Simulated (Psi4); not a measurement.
**Single-point calculation, with input and output: C₂H₃F₃S**

- system: C₂H₃F₃S
- method: HF/def2-SVPD, RHF (Psi4 1.11)

The geometry comes from this level: PBE0-D4/def2-TZVP.

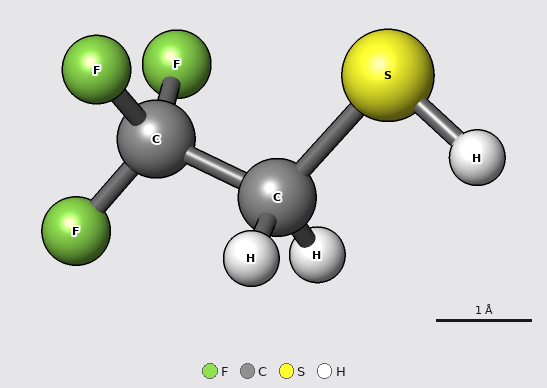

Figure 1. The structure as given in the input (ball-and-stick view, seen at a tilt).

The input (input.inp):
```
memory 1.6 GB

molecule molecule1 {
  0 1
  F      0.194600    -1.832400     0.561900
  C      0.579400    -0.853500    -0.261700
  F      1.848100    -0.556500     0.031700
  F      0.560600    -1.346900    -1.507900
  C     -0.324500     0.351400    -0.178100
  S     -0.326900     1.039100     1.499000
  H     -1.323900     0.026100    -0.467000
  H      0.044700     1.082500    -0.897200
  H     -1.163500     2.044100     1.202300
  units angstrom
  symmetry c1
}

set {
  basis def2-SVPD
  scf_type df
  diis false
  scf_initial_accelerator none
  maxiter 80
}

energy("scf")
print_variables()
```

Run on 1 thread of AMD EPYC (Zen 5), 16 GiB of memory available, shared host.

Launch command:
```bash
psi4 -i input.inp -o input.out -n 1
```

Log:
```
Psi4 1.11 release

   => Loading Basis Set <=

    Name: DEF2-SVPD
    Role: ORBITAL
    Keyword: BASIS

         ---------------------------------------------------------
                                   SCF
                              RHF Reference
                        1 Threads,   1525 MiB Core
         ---------------------------------------------------------

  ==> Geometry <==

    Molecular point group: c1
    Full point group: C1

    Geometry (in Angstrom), charge = 0, multiplicity = 1:

       Center              X                  Y                   Z               Mass
    ------------   -----------------  -----------------  -----------------  -----------------
         F           -0.146839784758    -1.482373093691     0.345373022125    18.998403162730
         C            0.237960215242    -0.503473093691    -0.478226977875    12.000000000000
         F            1.506660215242    -0.206473093691    -0.184826977875    18.998403162730
         F            0.219160215242    -0.996873093691    -1.724426977875    18.998403162730
         C           -0.665939784758     0.701426906309    -0.394626977875    12.000000000000
         S           -0.668339784758     1.389126906309     1.282473022125    31.972071174400
         H           -1.665339784758     0.376126906309    -0.683526977875     1.007825032230
         H           -0.296739784758     1.432526906309    -1.113726977875     1.007825032230
         H           -1.504939784758     2.394126906309     0.985773022125     1.007825032230

  Running in c1 symmetry.

  Rotational constants: A =      0.17692  B =      0.06027  C =      0.05945 [cm^-1]
  Rotational constants: A =   5303.80564  B =   1806.90919  C =   1782.21848 [MHz]
  Nuclear repulsion =  327.053705492997040

  Charge       = 0
  Multiplicity = 1
  Electrons    = 58
  Nalpha       = 29
  Nbeta        = 29

  ==> Algorithm <==

  SCF Algorithm Type is DF.
  DIIS disabled.
  MOM disabled.
  Fractional occupation disabled.
  Guess Type is SAD.
  Energy threshold   = 1.00e-06
  Density threshold  = 1.00e-06
  Integral threshold = 1.00e-12

  ==> Primary Basis <==

  Basis Set: DEF2-SVPD
    Blend: DEF2-SVPD
    Number of shells: 66
    Number of basis functions: 160
    Number of Cartesian functions: 172
    Spherical Harmonics?: true
    Max angular momentum: 2

   => Loading Basis Set <=

    Name: (DEF2-SVPD AUX)
    Role: JKFIT
    Keyword: DF_BASIS_SCF

  ==> Integral Setup <==

  DFHelper Memory: AOs need 0.114 GiB; user supplied 1.118 GiB.
  SCF_SUBTYPE=INCORE selected. In-core MEM_DF algorithm will be used.
  Using in-core AOs.

  ==> MemDFJK: Density-Fitted J/K Matrices <==

    J tasked:                   Yes
    K tasked:                   Yes
    wK tasked:                   No
    Memory [MiB]:              1144
    Algorithm:                 Core
    Schwarz Cutoff:           1E-12
    Mask sparsity (%):       1.1641
    Fitting Condition:        1E-10

   => Auxiliary Basis Set <=

  Basis Set: (DEF2-SVPD AUX)
    Blend: DEF2-UNIVERSAL-JKFIT
    Number of shells: 181
    Number of basis functions: 563
    Number of Cartesian functions: 672
    Spherical Harmonics?: true
    Max angular momentum: 4

  Minimum eigenvalue in the overlap matrix is 2.4256510921E-04.
  Reciprocal condition number of the overlap matrix is 2.3080653208E-05.
    Using symmetric orthogonalization.

  ==> Pre-Iterations <==

  SCF Guess: Superposition of Atomic Densities via on-the-fly atomic UHF (no occupation information).

   -------------------------
    Irrep   Nso     Nmo
   -------------------------
     A        160     160
   -------------------------
    Total     160     160
   -------------------------

  ==> Iterations <==

                           Total Energy        Delta E     RMS |[F,P]|

   @DF-RHF iter SAD:  -772.54125617737668   -7.72541e+02   0.00000e+00
   @DF-RHF iter   1:  -772.80283713698680   -2.61581e-01   3.42953e-03
   @DF-RHF iter   2:  -772.91025963689378   -1.07422e-01   1.85532e-03
   @DF-RHF iter   3:  -772.93143465526691   -2.11750e-02   1.08775e-03
   @DF-RHF iter   4:  -772.93762817502545   -6.19352e-03   6.82845e-04
   @DF-RHF iter   5:  -772.93988618730737   -2.25801e-03   4.27029e-04
   @DF-RHF iter   6:  -772.94074440658483   -8.58219e-04   2.71350e-04
   @DF-RHF iter   7:  -772.94108780915144   -3.43403e-04   1.72019e-04
   @DF-RHF iter   8:  -772.94122545333562   -1.37644e-04   1.09645e-04
   @DF-RHF iter   9:  -772.94128147631045   -5.60230e-05   6.98367e-05
   @DF-RHF iter  10:  -772.94130424803382   -2.27717e-05   4.45827e-05
   @DF-RHF iter  11:  -772.94131355392676   -9.30589e-06   2.84562e-05
   @DF-RHF iter  12:  -772.94131735354449   -3.79962e-06   1.81822e-05
   @DF-RHF iter  13:  -772.94131890808751   -1.55454e-06   1.16177e-05
   @DF-RHF iter  14:  -772.94131954382465   -6.35737e-07   7.42720e-06
   @DF-RHF iter  15:  -772.94131980402426   -2.60200e-07   4.74844e-06
   @DF-RHF iter  16:  -772.94131991049778   -1.06474e-07   3.03667e-06
   @DF-RHF iter  17:  -772.94131995408168   -4.35839e-08   1.94208e-06
   @DF-RHF iter  18:  -772.94131997191812   -1.78364e-08   1.24223e-06
   @DF-RHF iter  19:  -772.94131997922295   -7.30483e-09   7.94619e-07
  Energy and wave function converged.

  ==> Post-Iterations <==

    Orbital Energies [Eh]
    ---------------------

    Doubly Occupied:

       1A    -91.953933     2A    -26.347490     3A    -26.346934
       4A    -26.346863     5A    -11.527659     6A    -11.307562
       7A     -8.985130     8A     -6.673210     9A     -6.672021
      10A     -6.669623    11A     -1.722842    12A     -1.621436
      13A     -1.621143    14A     -1.109567    15A     -0.979179
      16A     -0.904854    17A     -0.840467    18A     -0.839047
      19A     -0.780323    20A     -0.725501    21A     -0.723230
      22A     -0.679647    23A     -0.677603    24A     -0.658857
      25A     -0.624906    26A     -0.615539    27A     -0.561273
      28A     -0.492839    29A     -0.383138

    Virtual:

      30A      0.073238    31A      0.082733    32A      0.110473
      33A      0.111758    34A      0.134599    35A      0.159636
      36A      0.162053    37A      0.168557    38A      0.188210
      39A      0.193644    40A      0.205986    41A      0.226803
      42A      0.237639    43A      0.248313    44A      0.253314
      45A      0.260504    46A      0.282125    47A      0.304904
      48A      0.313684    49A      0.331191    50A      0.334115
      51A      0.346193    52A      0.352737    53A      0.354319
      54A      0.382738    55A      0.420129    56A      0.422856
      57A      0.429013    58A      0.436261    59A      0.437780
      60A      0.465934    61A      0.467791    62A      0.478964
      63A      0.487770    64A      0.489478    65A      0.498661
      66A      0.517189    67A      0.531869    68A      0.544528
      69A      0.547789    70A      0.567748    71A      0.575553
      72A      0.599384    73A      0.606445    74A      0.610432
      75A      0.633778    76A      0.662942    77A      0.680413
      78A      0.709469    79A      0.710569    80A      0.785443
      81A      0.836910    82A      0.841174    83A      0.849112
      84A      0.903186    85A      0.913896    86A      0.917971
      87A      0.942788    88A      0.944381    89A      0.952377
      90A      0.961737    91A      0.991620    92A      1.004347
      93A      1.013419    94A      1.042319    95A      1.052217
      96A      1.091406    97A      1.108014    98A      1.122843
      99A      1.135462   100A      1.148409   101A      1.167746
     102A      1.178811   103A      1.193752   104A      1.250214
     105A      1.274654   106A      1.291383   107A      1.338941
     108A      1.339229   109A      1.356431   110A      1.468844
     111A      1.489326   112A      1.495919   113A      1.560267
     114A      1.647466   115A      1.797536   116A      1.849267
     117A      1.881488   118A      1.955941   119A      1.957047
     120A      2.047446   121A      2.052510   122A      2.064991
     123A      2.090970   124A      2.129817   125A      2.135387
     126A      2.237734   127A      2.263823   128A      2.293354
     129A      2.321083   130A      2.340535   131A      2.384799
     132A      2.411013   133A      2.467444   134A      2.473032
     135A      2.499448   136A      2.550257   137A      2.591294
     138A      2.674447   139A      2.713561   140A      2.757988
     141A      2.816792   142A      2.829654   143A      2.906986
     144A      3.301393   145A      3.371254   146A      3.626849
     147A      3.707757   148A      3.711321   149A      3.712700
     150A      3.743644   151A      3.748862   152A      3.777715
     153A      3.792872   154A      3.804860   155A      3.935668
     156A      4.099705   157A      4.102294   158A      4.199569
     159A      4.437363   160A      4.444100

    Final Occupation by Irrep:
              A
    DOCC [    29 ]
    NA   [    29 ]
    NB   [    29 ]

  @DF-RHF Final Energy:  -772.94131997922295

   => Energetics <=

    Nuclear Repulsion Energy =            327.0537054929970395
    One-Electron Energy =               -1721.2064223265674627
    Two-Electron Energy =                 621.2113968543474130
    Total Energy =                       -772.9413199792229534

Computation Completed

Properties will be evaluated at   0.000000,   0.000000,   0.000000 [a0]

Properties computed using the SCF density matrix

 Multipole Moments:

 ------------------------------------------------------------------------------------
     Multipole            Electronic (a.u.)      Nuclear  (a.u.)        Total (a.u.)
 ------------------------------------------------------------------------------------

 L = 1.  Multiply by 2.5417464519 to convert [e a0] to [Debye]
 Dipole X            :          4.0071496           -4.7573997           -0.7502501
 Dipole Y            :         -5.6907184            6.5102210            0.8195026
 Dipole Z            :         -1.1535470            0.7483982           -0.4051488
 Magnitude           :                                                    1.1826264

 ------------------------------------------------------------------------------------

	total time  =          2 seconds =       0.03 minutes

  Variable Map:
  ----------------------------------------------------------------------------
  "CURRENT ENERGY"           =>    -772.941319979223
  "CURRENT REFERENCE ENERGY" =>    -772.941319979223
  "DD SOLVATION ENERGY"      =>       0.000000000000
  "HF KINETIC ENERGY"        =>     771.665845731452
  "HF POTENTIAL ENERGY"      =>   -1544.607165710675
  "HF TOTAL ENERGY"          =>    -772.941319979223
  "HF VIRIAL RATIO"          =>       2.001652884153
  "NUCLEAR REPULSION ENERGY" =>     327.053705492997
  "ONE-ELECTRON ENERGY"      =>   -1721.206422326567
  "PCM POLARIZATION ENERGY"  =>       0.000000000000
  "PE ENERGY"                =>       0.000000000000
  "SCF ITERATION ENERGY"     =>    -772.941319979223
  "SCF ITERATIONS"           =>      19.000000000000
  "SCF TOTAL ENERGY"         =>    -772.941319979223
  "TWO-ELECTRON ENERGY"      =>     621.211396854347

  Array Variable Map:
  ----------------------------------------------------------------------------
  "CURRENT DIPOLE"           =>      -0.750250099258 ... -0.405148752450 1 by 3
  "SCF DIPOLE"               =>      -0.750250099258 ... -0.405148752450 1 by 3
  "SCF TOTAL ENERGIES"       =>    -772.541256177377 ... -772.941319979223 1 by 20

    Psi4 run time: 0:00:01.91
```

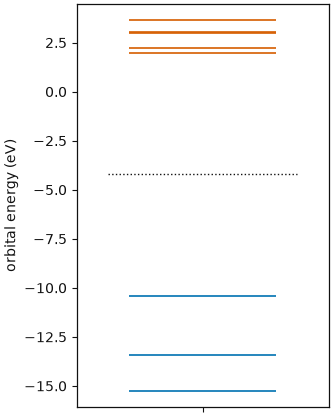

Figure 2. Orbital energies near the frontier; the dotted line parts filled from empty levels, and levels within 0.02 eV of each other stand side by side. Highest filled −10.43 eV, lowest empty 1.99 eV, 12.42 eV apart.

Key numbers:

```csv
quantity,value
outcome,converged
total energy,−772.941320 hartree
basis functions,160
HOMO,−10.43 eV
LUMO,1.99 eV
dipole moment,3.01 D
wall time,2.5 s
peak memory,0.32 GiB
```
